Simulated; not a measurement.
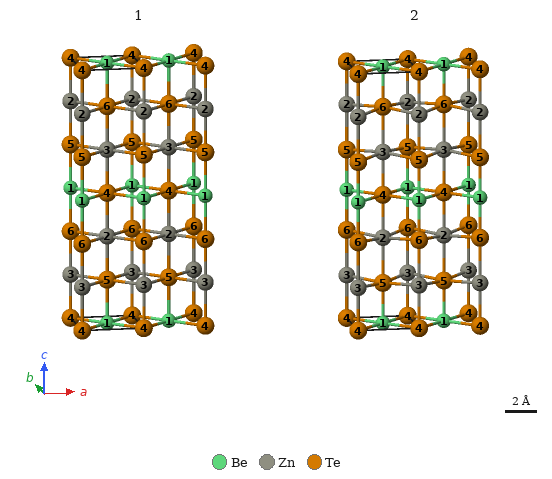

Two geometries of crystalline BeZn2Te3 (a generated structure, set up in I4/mmm) (coarse preliminary run), drawn at one scale. One is the start of a relaxation, the other its converged end. Style: ball-and-stick. Shown: the conventional cell (2 times the calculation's cell), repeated 2 × 1 × 1 with one cell outlined, slightly off an axis. Lengths and directions refer to the drawn axes.

Level of theory: DFT PBE, scalar-relativistic, plane waves, PAW. (plane-wave cutoff 420 eV; k-point mesh 6 × 6 × 6; occupations gaussian; smearing width 0.1 eV; no spin polarisation; cell and atoms relaxed; force threshold 0.04 eV/Å; at most 70 steps)

Which of the two is the end point?

Structure 2 is the relaxed one. The largest moves relative to the cell, 0.17 Å, are those of Te5 and Te6. Te6 goes along +c. Largest moves by element: Te 0.17 Å, Zn 0.01 Å. Be stays in place. The drawn cell changes as follows: a = b 4.044 → 4.000 Å (−1.1 %), c 17.156 → 16.920 Å (−1.4 %); the volume changes by −3.5 %. Among the contacts that change: Be1–Te5 2.859 → 2.651 Å, Zn2–Te5 2.859 → 2.984 Å, Zn2–Te4 2.859 → 2.826 Å, Be1–Te4 2.859 → 2.828 Å. Bond angles that change, for instance: Te5–Zn3–Te5 180.0° → 172.9°, Zn3–Te5–Zn3 180.0° → 172.9°, Te4–Zn3–Te5 90.0° → 86.5°. The space group stays I4/mmm (No. 139). The energy falls by 26.0 meV per atom in 3 accepted moves (4 points after the start). Largest force component: 0.64 eV/Å at the start, 0.0061 eV/Å at the end. Pressure: −1.89 GPa at the start and −0.02 GPa at the end. At 1 point the geometry stayed and the basis and grid were re-selected for the new cell (energy shift of 0.2 meV per atom at most each time). The run took 30 s on 1 thread of Intel(R) Xeon(R) 6975P-C (Granite Rapids), with other jobs on the host, peak memory 0.52 GiB.
